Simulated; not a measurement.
**Two runs on C₃H₉As**

System: C₃H₉As.
Method of the first run: RKS B2PLYP (frozen core)/def2-TZVP.

The geometry comes from this level: B3LYP-D4/def2-SVP. Text and figures count atoms from 1; the logs count them from 0 in places.

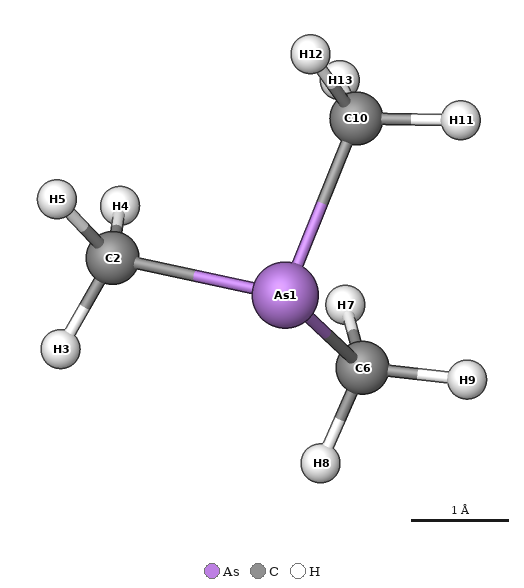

**Figure 1.** The structure (ball-and-stick view, seen at a tilt; atoms are numbered from 1 in the order of the input). Bond lengths as drawn: As–C 1.98 Å and C–H 1.10 Å.

### The input, the first run
```yaml
crystal:
  periodic: [false, false, false]
  atoms:
    - {symbol: As, position_ang: [0.003058, 0.002678, 1.048863]}
    - {symbol: C, position_ang: [1.713080, -0.007332, 0.042425]}
    - {symbol: H, position_ang: [2.301683, 0.882385, 0.313166]}
    - {symbol: H, position_ang: [1.540723, -0.009074, -1.045308]}
    - {symbol: H, position_ang: [2.293649, -0.901058, 0.317280]}
    - {symbol: C, position_ang: [-0.849892, 1.487261, 0.046096]}
    - {symbol: H, position_ang: [-0.769419, 1.337362, -1.041995]}
    - {symbol: H, position_ang: [-0.364344, 2.437268, 0.316432]}
    - {symbol: H, position_ang: [-1.912893, 1.552551, 0.323801]}
    - {symbol: C, position_ang: [-0.862774, -1.479567, 0.053712]}
    - {symbol: H, position_ang: [-1.926430, -1.533811, 0.331291]}
    - {symbol: H, position_ang: [-0.385890, -2.432428, 0.329371]}
    - {symbol: H, position_ang: [-0.780540, -1.336246, -1.035134]}
basis:
  gaussian: {orbitals: def2-TZVP, initial_orbitals: start.molden}
hamiltonian: {xc: {name: B2PLYP}}
scf: {omitted_lower_state_checks: [starts]}
```

Launched with:
```bash
dft run in.yaml --threads 2 --pin off --events-out ev --progress --plain --max-ram 4352MiB
```

Hardware: 2 threads of Intel Xeon @ 2.90GHz, 163 GiB of memory available, shared host.

### Output (the first run)
```
Functional definition: B2PLYP
  parameter a = 0.53
  parameter c = 0.27
  exchange = (1 - a)*b88_x + a*exact_x
  correlation = (1 - c)*lyp_c + c*(mp2_os + mp2_ss)
these checks for a lower state are left out or cut short: starts
1365 factors; integrals over basis functions are off by at most 1.3e-3 eV
mean field evaluation 1: about -64079.8563 eV, gradient 9.9e0 eV
mean field evaluation 2: about -64079.9552 eV, gradient 1.3e-1 eV
mean field evaluation 4: about -64080.0461 eV, gradient 6.5e-4 eV
mean field evaluation 8: about -64080.0461 eV, gradient 8.6e-7 eV
mean field -64080.04611014 eV, -2354.8982595325 hartree, gradient 8.4e-7 eV, S^2 0.000000; 0 other end points of the search recorded, 0 dependent functions left out
12 core orbitals not correlated: weight in the atoms' cores, before any rotation towards them, 1.000 or more for the frozen orbitals, at most 0.000 for the correlated occupied ones
reference -64080.04629242 eV, -2354.8982662312 hartree; 18, 18 occupied and 165, 165 virtual orbitals, 1365 factors
second order -26.19516131 eV of doubles, -0.00000000 eV of singles
Total energy: -64087.11898598 eV, -2355.1581829252 hartree
Checks for a lower state left out: starts
```

The input of the second run differs as follows (lines with − go, lines with + come):
```diff
-hamiltonian: {xc: {name: B2PLYP}}
+hamiltonian: {xc: {name: PBE-QIDH}}
```

What does this change do to the results?

The total energies belong to different methods, so their difference says nothing on which is more stable or more accurate. The functional changes from B2PLYP to PBE-QIDH.

### Output (the second run)
```
Functional definition: PBE-QIDH
  parameter a = 3^(-1/3)
  parameter c = 1/3
  exchange = (1 - a)*pbe_x + a*exact_x
  correlation = (1 - c)*pbe_c + c*(mp2_os + mp2_ss)
these checks for a lower state are left out or cut short: starts
1365 factors; integrals over basis functions are off by at most 1.3e-3 eV
mean field evaluation 1: about -64071.3475 eV, gradient 1.7e1 eV
mean field evaluation 2: about -64071.6095 eV, gradient 3.0e-1 eV
mean field evaluation 4: about -64071.7350 eV, gradient 1.8e-3 eV
mean field evaluation 8: about -64071.7350 eV, gradient 1.9e-6 eV
mean field -64071.73498243 eV, -2354.5928312224 hartree, gradient 1.8e-6 eV, S^2 0.000000; 0 other end points of the search recorded, 0 dependent functions left out
12 core orbitals not correlated: weight in the atoms' cores, before any rotation towards them, 1.000 or more for the frozen orbitals, at most 0.000 for the correlated occupied ones
reference -64071.73499535 eV, -2354.5928316973 hartree; 18, 18 occupied and 165, 165 virtual orbitals, 1365 factors
second order -24.30530701 eV of doubles, -0.00000000 eV of singles
Total energy: -64079.83676435 eV, -2354.8905662166 hartree
Checks for a lower state left out: starts
```

### The two runs side by side

| quantity | the first run | the second run |
| --- | --- | --- |
| outcome | converged | converged |
| total energy (hartree) | −2355.158183 | −2354.890566 |
| basis functions | 195 | 195 |
| wall time (shared host) | 6 s | 6 s |
